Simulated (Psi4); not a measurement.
**wB97X/6-31G(d) (spherical functions) run of C2H4Br2 (1,2-dibromoethane)**

Aim: the vertical singlet–triplet gap of C2H4Br2 (1,2-dibromoethane) at wB97X/6-31G* (spherical functions), from 2 runs. 

The results are computed with Psi4 1.11.

1 further run of the same task is left out (set aside as unsound or not needed). Runs told in other sessions of the task aren't counted.

### 1 The system as given

C2H4Br2 has 8 atoms, charge 0, and is taken as a singlet. As SMILES, `BrCCBr`. The shape is that of a PBE0-D4/def2-TZVP optimisation. This is one conformer, not always the lowest.

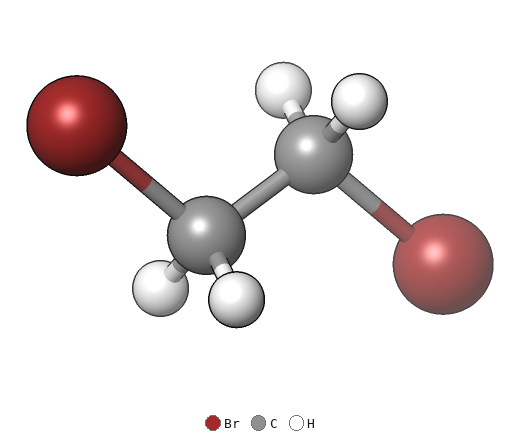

The structure, seen from a chosen angle (bromine red, carbon grey, hydrogen white).

### 2 The energy at wB97X/6-31G(d) (spherical functions)

calc.dat reads:

```
memory 2200 mb

molecule {
  0 1
  Br
  C 1 R2
  C 2 R3 1 A3
  Br 3 R4 2 A4 1 D4
  H 2 R5 3 A5 4 D5
  H 2 R6 5 A6 3 D6
  H 3 R7 2 A7 5 D7
  H 3 R8 7 A8 2 D8

  R2 = 1.94769
  R3 = 1.500213
  A3 = 108.9699
  R4 = 1.94768
  A4 = 108.9702
  D4 = 179.99948
  R5 = 1.087041
  A5 = 112.20527
  D5 = -62.22229
  R6 = 1.087048
  A6 = 109.99831
  D6 = -125.658
  R7 = 1.087042
  A7 = 112.20516
  D7 = 55.55633
  R8 = 1.087052
  A8 = 109.99769
  D8 = -125.65729
  symmetry c1
  no_reorient
  no_com
}

set {
  basis                6-31G*
  puream               true
  e_convergence        1e-09
  d_convergence        1e-08
  scf_type             pk
  dft_radial_points    99
  dft_spherical_points 590
}

e_tot, wfn = energy('wb97x', return_wfn=True)
oeprop(wfn, 'WIBERG_LOWDIN_INDICES', 'LOWDIN_CHARGES', 'MULLIKEN_CHARGES')
```

Launch:

```console
$ psi4 calc.dat calc.out -n 1
```

calc.out:

```text
[...]
  Running in c1 symmetry.
[...]
  Nuclear repulsion =  419.586921808612885
[...]
  Multiplicity = 1
[...]
  Nalpha       = 43
  Nbeta        = 43
[...]
    Number of basis functions: 100
[...]
   @RKS iter   1: -5225.86238580821737   -2.85211e+00   1.92860e-02 DIIS/ADIIS
[...]
   @RKS iter  11: -5226.35561587723078   -7.27596e-12   4.39789e-09 DIIS
[...]
    Orbital Energies [Eh]
    ---------------------
    Doubly Occupied:
       1A   -482.594665     2A   -482.594661     3A    -62.519156
       4A    -62.519149     5A    -56.339457     6A    -56.339456
       7A    -56.335567     8A    -56.335566     9A    -56.335496
      10A    -56.335495    11A    -10.340529    12A    -10.340381
      13A     -8.804898    14A     -8.804893    15A     -6.638551
      16A     -6.638550    17A     -6.624954    18A     -6.624951
      19A     -6.624665    20A     -6.624663    21A     -2.742146
      22A     -2.742140    23A     -2.738587    24A     -2.738585
      25A     -2.738357    26A     -2.738348    27A     -2.727720
      28A     -2.727720    29A     -2.727719    30A     -2.727719
      31A     -0.992891    32A     -0.928394    33A     -0.837210
      34A     -0.755087    35A     -0.623880    36A     -0.553676
[...]
  @RKS Final Energy: -5226.35561587723078
   => Energetics <=
    Nuclear Repulsion Energy =            419.5869218086128853
    One-Electron Energy =               -8104.7363328185065257
    Two-Electron Energy =                2611.9567617962070472
    DFT Exchange-Correlation Energy =    -153.1629666635431306
    Empirical Dispersion Energy =           0.0000000000000000
    VV10 Nonlocal Energy =                  0.0000000000000000
    Total Energy =                      -5226.3556158772298659
[...]
 Multipole Moments:
 ------------------------------------------------------------------------------------
     Multipole            Electronic (a.u.)      Nuclear  (a.u.)        Total (a.u.)
 ------------------------------------------------------------------------------------
 L = 1.  Multiply by 2.5417464519 to convert [e a0] to [Debye]
 Dipole X            :          0.0000272           -0.0000318           -0.0000046
 Dipole Y            :         -0.0000242            0.0000252            0.0000010
 Dipole Z            :          0.0000007            0.0000103            0.0000110
 Magnitude           :                                                    0.0000120
[...]
  Mulliken Charges: (a.u.)
   Center  Symbol    Alpha    Beta     Spin     Total
       1    BR    17.54173 17.54173  0.00000 -0.08346
       2     C     3.18633  3.18633  0.00000 -0.37266
       3     C     3.18633  3.18633  0.00000 -0.37266
       4    BR    17.54173 17.54173  0.00000 -0.08346
       5     H     0.38597  0.38597  0.00000  0.22806
       6     H     0.38597  0.38597  0.00000  0.22806
       7     H     0.38597  0.38597  0.00000  0.22806
       8     H     0.38597  0.38597  0.00000  0.22806
   Total alpha = 43.00000, Total beta = 43.00000, Total charge = -0.00000
[...]
```

It took 40 s on 1 thread of Intel Xeon Platinum 8259CL at 2.50GHz (Skylake/Cascade Lake), shared host; peak memory 0.96 GiB.

### 3 The triplet: energy and gradient at U-wB97X/6-31G(d) (spherical functions)

c2h4br2.json reads:

```json
{
  "schema_name": "qcschema_input",
  "schema_version": 1,
  "molecule": {
    "schema_name": "qcschema_molecule",
    "schema_version": 2,
    "symbols": ["Br", "C", "C", "Br", "H", "H", "H", "H"],
    "geometry": [3.97201534, 1.64649948, -0.67837388, 1.23557853, -0.6865564, 0.10622151, -1.23557853, 0.6865564, -0.10620261, -3.97201534, -1.64648058, 0.67835499, 1.58022678, -1.37451119, 2.01087647, 1.38182443, -2.23399643, -1.23686354, -1.38182443, 2.23399643, 1.23686354, -1.58020788, 1.37453009, -2.01087647],
    "molecular_charge": 0,
    "molecular_multiplicity": 3,
    "fix_symmetry": "c1",
    "fix_com": true,
    "fix_orientation": true
  },
  "driver": "gradient",
  "model": {
    "method": "wb97x",
    "basis": "6-31G*"
  },
  "keywords": {
    "reference": "uks",
    "puream": true,
    "e_convergence": 1e-09,
    "d_convergence": 1e-08,
    "scf_type": "pk",
    "dft_radial_points": 99,
    "dft_spherical_points": 590,
    "maxiter": 100
  }
}
```

Launch:

```console
$ psi4 --qcschema c2h4br2.json -n 1 --memory 2200MB
```

stdout (excerpt; [...] marks lines left out):

```text
[...]
  Running in c1 symmetry.
[...]
  Nuclear repulsion =  419.586905616377180
[...]
  Multiplicity = 3
[...]
  Nalpha       = 44
  Nbeta        = 42
[...]
    Number of basis functions: 100
[...]
   @UKS iter   1: -5225.58494805089140   -2.57467e+00   1.93786e-02 ADIIS/DIIS
[...]
   @UKS iter  16: -5226.10517852392513    9.09495e-12   9.35566e-09 DIIS
[...]
   @S^2 Observed:                2.009270613E+00
[...]
  @UKS Final Energy: -5226.10517852392513
   => Energetics <=
    Nuclear Repulsion Energy =            419.5869056163771802
    One-Electron Energy =               -8104.4485062146031851
    Two-Electron Energy =                2611.9319544605646115
    DFT Exchange-Correlation Energy =    -153.1755323862639102
    Empirical Dispersion Energy =           0.0000000000000000
    VV10 Nonlocal Energy =                  0.0000000000000000
    Total Energy =                      -5226.1051785239251330
  UHF NO Occupations:
  HONO-2 :   42  A 1.9975404
  HONO-1 :   43  A 1.0000000
[...]
 Multipole Moments:
 ------------------------------------------------------------------------------------
     Multipole            Electronic (a.u.)      Nuclear  (a.u.)        Total (a.u.)
 ------------------------------------------------------------------------------------
 L = 1.  Multiply by 2.5417464519 to convert [e a0] to [Debye]
 Dipole X            :         -0.0001063            0.0000189           -0.0000874
 Dipole Y            :         -0.0007104            0.0006804           -0.0000300
 Dipole Z            :          0.0005643           -0.0005477            0.0000166
 Magnitude           :                                                    0.0000939
[...]
  -Total Gradient:
     Atom            X                  Y                   Z
    ------   -----------------  -----------------  -----------------
       1       -0.079685821869    -0.048459340923     0.017692564700
       2        0.097072574959     0.006275411660    -0.007586736705
       3       -0.097075144376    -0.006276640282     0.007595652367
       4        0.079688641869     0.048460974922    -0.017691975326
       5       -0.005581111225     0.001307910103    -0.003357155466
       6       -0.005199692204     0.002956407998     0.002882874127
       7        0.005199967763    -0.002959508909    -0.002886121985
       8        0.005580584993    -0.001305215588     0.003350897097
[...]
```

The result, in JSON:

```text
{
 "driver": "gradient",
 "model": {
  "method": "wb97x",
  "basis": "6-31G*"
 },
 "success": true,
 "return_result": [-0.0796858218694864, -0.048459340923074384, 0.01769256469977383, 0.09707257495939287, 0.006275411660401971, -0.007586736704522978, -0.09707514437605327, -0.006276640281984956, 0.00759565236719989, 0.07968864186861599, 0.048460974921744754, -0.017691975326288047, -0.005581111225115627, 0.0013079101026515771, -0.0033571554661720737, -0.0051996922037929084, 0.002956407997687205, 0.0028828741270272296, 0.005199967762682093, -0.002959508908780828, -0.002886121984909243, 0.0055805849931819945, -0.0013052155879160685, 0.003350897097044586],
 "properties": {
  "calcinfo_nbasis": 100,
  "calcinfo_nmo": 100,
  "calcinfo_nalpha": 44,
  "calcinfo_nbeta": 42,
  "calcinfo_natom": 8,
  "nuclear_repulsion_energy": 419.5869056163772,
  "return_energy": -5226.105178523925,
  "return_gradient": [-0.0796858218694864, -0.048459340923074384, 0.01769256469977383, 0.09707257495939287, 0.006275411660401971, -0.007586736704522978, -0.09707514437605327, -0.006276640281984956, 0.00759565236719989, 0.07968864186861599, 0.048460974921744754, -0.017691975326288047, -0.005581111225115627, 0.0013079101026515771, -0.0033571554661720737, -0.0051996922037929084, 0.002956407997687205, 0.0028828741270272296, 0.005199967762682093, -0.002959508908780828, -0.002886121984909243, 0.0055805849931819945, -0.0013052155879160685, 0.003350897097044586],
  "scf_one_electron_energy": -8104.448506214603,
  "scf_two_electron_energy": 2611.9319544605646,
  "scf_xc_energy": -153.1755323862639,
  "scf_dipole_moment": [-8.738489549675599e-05, -3.0022562103271255e-05, 1.659815036658685e-05],
  "scf_total_energy": -5226.105178523925,
  "scf_total_gradient": [-0.0796858218694864, -0.048459340923074384, 0.01769256469977383, 0.09707257495939287, 0.006275411660401971, -0.007586736704522978, -0.09707514437605327, -0.006276640281984956, 0.00759565236719989, 0.07968864186861599, 0.048460974921744754, -0.017691975326288047, -0.005581111225115627, 0.0013079101026515771, -0.0033571554661720737, -0.0051996922037929084, 0.002956407997687205, 0.0028828741270272296, 0.005199967762682093, -0.002959508908780828, -0.002886121984909243, 0.0055805849931819945, -0.0013052155879160685, 0.003350897097044586],
  "scf_iterations": 16
 }
}
```

It took 1.8 min on 1 thread of Intel Xeon Platinum 8259CL at 2.50GHz (Skylake/Cascade Lake), shared host; peak memory 0.95 GiB.

### 4 Results

At wB97X/6-31G* (spherical functions):

| quantity | value |
| --- | --- |
| singlet: total energy | -5226.35562 Eh |
| singlet: dipole moment | 0.00 D |
| singlet: HOMO energy | -10.50 eV |
| singlet: LUMO energy | 1.70 eV |
| singlet: HOMO–LUMO gap | 12.20 eV |
| triplet: total energy | -5226.10518 Eh |
| triplet: dipole moment | 0.00 D |
| triplet: HOMO energy (highest over α and β) | -4.09 eV |
| triplet: ⟨S²⟩ | 2.009 |
| triplet: largest force on an atom | 5.017 eV/Å |
| vertical energy of the triplet above the singlet | 6.815 eV |

In words: At this shape the triplet lies 6.81 eV (658 kJ/mol) above the singlet. Mulliken charges (singlet) run from -0.37 on C2 to +0.23 on H5; they depend strongly on the basis.
